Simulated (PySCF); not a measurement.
AlN₃H₉ (charge +3): geometry relaxation

- system: AlN₃H₉, charge +3
- method: PBE0-D3(BJ)/def2-SVPD geometry optimisation, gas phase (PySCF 2.14.0)

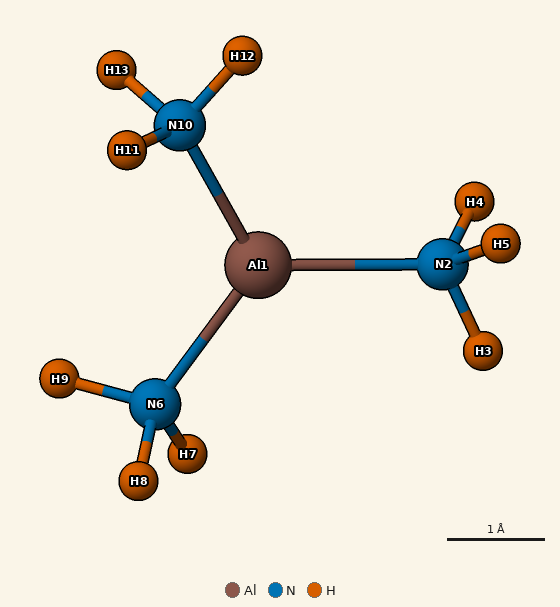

*The input geometry (ball-and-stick view, seen at a tilt; atoms are numbered from 1 in the order of the input). Sticks mark near contacts.*

Bond lengths as drawn: Al–N 1.90 to 1.94 Å and H–N 1.03 to 1.07 Å.

**Summary**

```json
{"quantity": "outcome", "value": "converged"}
{"quantity": "total energy", "value": "−410.489495 hartree"}
{"quantity": "point group", "value": "C1"}
{"quantity": "hardware", "value": "1 CPU thread, shared host"}
{"quantity": "wall time", "value": "41 s"}
{"quantity": "peak memory", "value": "0.79 GiB"}
```

**Input file**
```
{"job": {"xc": "PBE0", "basis": "def2-SVPD", "d3": "d3bj", "grid": 2, "kind": "geom", "shake": 0.01}, "charge": 3, "multiplicity": 1, "parts": [{"atoms": "0-0", "charge": 3, "multiplicity": 1}, {"atoms": "1-4", "charge": 0, "multiplicity": 1}, {"atoms": "5-8", "charge": 0, "multiplicity": 1}, {"atoms": "9-12", "charge": 0, "multiplicity": 1}]}
Al    -0.981616     0.021230     1.989222
N     -1.999085     0.246101     0.351853
H     -1.467025     0.614368    -0.474774
H     -2.396415    -0.618985    -0.040024
H     -2.813950     0.902207     0.382881
N      0.911206     0.160388     1.994367
H      1.406591    -0.122040     1.105015
H      1.341239     1.107819     2.182388
H      1.396172    -0.439033     2.730875
N     -1.920661    -0.272021     3.651398
H     -1.729184     0.411077     4.422143
H     -2.961905    -0.257124     3.598346
H     -1.754674    -1.179469     4.099362
```

The first line tells a small driver script what to run in PySCF; the rest is the geometry in Å.

Run as:
```bash
OMP_NUM_THREADS=1 python <driver script> task.json out
```

**What the program printed**
```
step   0  E = -410.48697019  max force = 0.031116
step   1  E = -410.48858436  max force = 0.006003
step   2  E = -410.48935121  max force = 0.001782
step   3  E = -410.48948500  max force = 0.000564
step   4  E = -410.48949501  max force = 0.000435
optimisation converged
```

**Trajectory as extended XYZ (Å, eV, eV/Å), 5 frames, from step=0 to step=4**
```
13
Properties=species:S:1:pos:R:3:forces:R:3 step=0 energy=-11169.91940
Al   -0.9816    0.0212    1.9892   -0.5255   0.2004  -0.0942
N    -1.9991    0.2461    0.3518    0.2515   0.6127  -0.4337
H    -1.4670    0.6144   -0.4748    0.0103  -0.0699   0.4191
H    -2.3964   -0.6190   -0.0400   -0.2568  -0.4278   0.0115
H    -2.8140    0.9022    0.3829    0.1644  -0.2058   0.2095
N     0.9112    0.1604    1.9944    1.6001  -0.2220   0.2779
H     1.4066   -0.1220    1.1050   -0.3844   0.0809   0.4540
H     1.3412    1.1078    2.1824   -0.4669  -0.3840  -0.0819
H     1.3962   -0.4390    2.7309   -0.4567   0.4436  -0.6382
N    -1.9207   -0.2720    3.6514   -0.4149   0.5462   0.1229
H    -1.7292    0.4111    4.4221    0.0878  -0.1181  -0.2758
H    -2.9619   -0.2571    3.5983    0.1158   0.0909  -0.1823
H    -1.7547   -1.1795    4.0994    0.2752  -0.5472   0.2110
13
Properties=species:S:1:pos:R:3:forces:R:3 step=1 energy=-11169.96333
Al   -1.0472    0.0027    2.0410    0.1633  -0.0509  -0.0605
N    -1.9547    0.2388    0.3594   -0.0475  -0.0631   0.0741
H    -1.3403    0.6105   -0.3894   -0.0616   0.0187  -0.0650
H    -2.3644   -0.6243   -0.0545    0.0255   0.0083   0.0260
H    -2.7557    0.8990    0.3843   -0.0394   0.0466  -0.0258
N     0.8749    0.1604    1.9322   -0.3087   0.1533  -0.1609
H     1.2584   -0.1150    1.0098    0.0837   0.0212  -0.0686
H     1.1974    1.1378    2.0645    0.1433   0.0455  -0.0107
H     1.4443   -0.3824    2.5991    0.0677  -0.1742   0.2794
N    -1.9275   -0.2888    3.7239    0.0409  -0.0680   0.0443
H    -1.6754    0.4048    4.4578   -0.0445  -0.0183   0.0020
H    -2.9661   -0.2624    3.6946    0.0132   0.0020   0.0099
H    -1.7125   -1.2067    4.1703   -0.0359   0.0788  -0.0443
13
Properties=species:S:1:pos:R:3:forces:R:3 step=2 energy=-11169.98419
Al   -1.0218    0.0173    2.0036    0.0916   0.0086  -0.0342
N    -1.9989    0.2385    0.3558   -0.0169  -0.0147   0.0552
H    -1.4310    0.6143   -0.4275   -0.0158   0.0081  -0.0393
H    -2.4130   -0.6339   -0.0318    0.0172  -0.0128   0.0114
H    -2.8094    0.8876    0.4099    0.0065   0.0110   0.0094
N     0.9032    0.1629    1.9603   -0.0634   0.0106  -0.0160
H     1.3313   -0.1199    1.0574    0.0390   0.0141   0.0002
H     1.2505    1.1316    2.1111    0.0447  -0.0050  -0.0148
H     1.4239   -0.3967    2.6651   -0.0679  -0.0049   0.0093
N    -1.9051   -0.2808    3.6852   -0.0137  -0.0238   0.0184
H    -1.6632    0.4098    4.4246   -0.0170  -0.0069   0.0028
H    -2.9434   -0.2579    3.6517    0.0079   0.0001   0.0035
H    -1.6920   -1.1986    4.1276   -0.0122   0.0157  -0.0060
13
Properties=species:S:1:pos:R:3:forces:R:3 step=3 energy=-11169.98783
Al   -1.0067    0.0291    1.9861    0.0290   0.0287   0.0164
N    -2.0154    0.2384    0.3584   -0.0027  -0.0022   0.0047
H    -1.4741    0.6149   -0.4444   -0.0048  -0.0025  -0.0033
H    -2.4293   -0.6413   -0.0122    0.0020  -0.0035   0.0001
H    -2.8300    0.8811    0.4301    0.0069  -0.0027   0.0054
N     0.9158    0.1662    1.9685   -0.0034  -0.0038  -0.0125
H     1.3673   -0.1231    1.0783    0.0055  -0.0005   0.0040
H     1.2796    1.1280    2.1280   -0.0006  -0.0018  -0.0051
H     1.4033   -0.4024    2.6892   -0.0137   0.0000  -0.0058
N    -1.8964   -0.2766    3.6664   -0.0205  -0.0076  -0.0054
H    -1.6632    0.4113    4.4107    0.0008   0.0007   0.0014
H    -2.9342   -0.2565    3.6276    0.0003   0.0006  -0.0043
H    -1.6853   -1.1951    4.1063    0.0014  -0.0054   0.0046
13
Properties=species:S:1:pos:R:3:forces:R:3 step=4 energy=-11169.98811
Al   -1.0034    0.0337    1.9860    0.0149   0.0224   0.0188
N    -2.0162    0.2384    0.3609   -0.0034  -0.0054  -0.0017
H    -1.4795    0.6140   -0.4454   -0.0006  -0.0011   0.0008
H    -2.4294   -0.6432   -0.0060   -0.0007  -0.0002  -0.0003
H    -2.8315    0.8796    0.4349    0.0012  -0.0012   0.0008
N     0.9183    0.1674    1.9674    0.0039  -0.0070  -0.0076
H     1.3714   -0.1246    1.0789   -0.0018  -0.0024   0.0010
H     1.2857    1.1279    2.1264   -0.0030  -0.0004  -0.0010
H     1.4011   -0.4026    2.6900    0.0001   0.0027  -0.0029
N    -1.8971   -0.2759    3.6643   -0.0138  -0.0070  -0.0074
H    -1.6669    0.4109    4.4105    0.0011   0.0003   0.0006
H    -2.9347   -0.2565    3.6219    0.0005   0.0007  -0.0029
H    -1.6866   -1.1950    4.1033    0.0015  -0.0015   0.0019
```

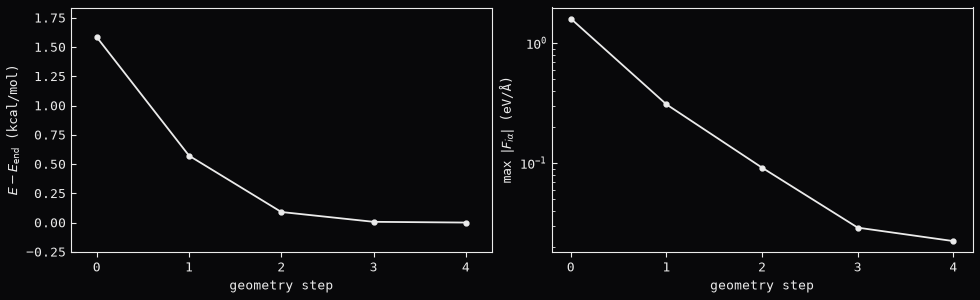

*Progress of the relaxation, step by step (steps are counted from 0).*

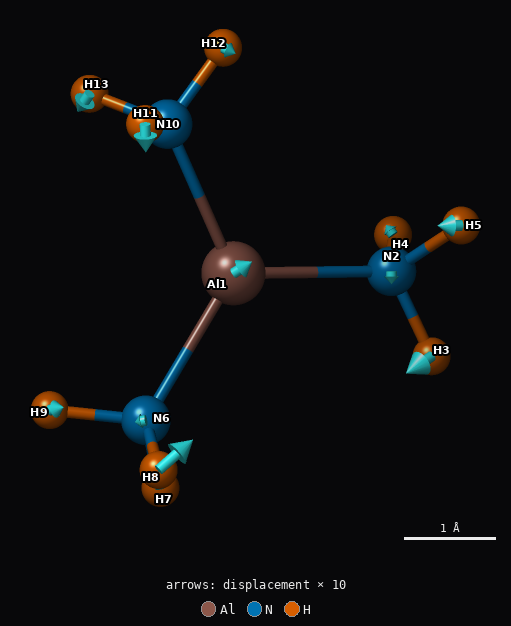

*The starting structure with the displacements as teal arrows, magnified 10 times (ball-and-stick view, seen at a tilt). The two geometries are laid on each other by the best rigid fit.*

Over 4 geometry steps the energy falls by 1.58 kcal/mol. The largest force component goes from 1.6 to 0.022 eV/Å. The largest move after the best rigid fit is that of H8, 0.052 Å. By element the largest moves are H 0.052 Å, Al 0.025 Å, N 0.014 Å. Distances before and after: Al1–N6 1.898 → 1.927 Å, N6–H9 1.066 → 1.039 Å, N6–H7 1.056 → 1.039 Å, Al1–N2 1.941 → 1.926 Å. Among the angles that change: Al1–N6–H8 118.2° → 114.5°, Al1–N2–H5 117.1° → 114.7°, H12–N10–H13 101.3° → 103.6°. (Atoms are counted from 1 in the order of the input.)

Hardware used: one thread of Arm Neoverse V1. The machine was shared with other jobs.
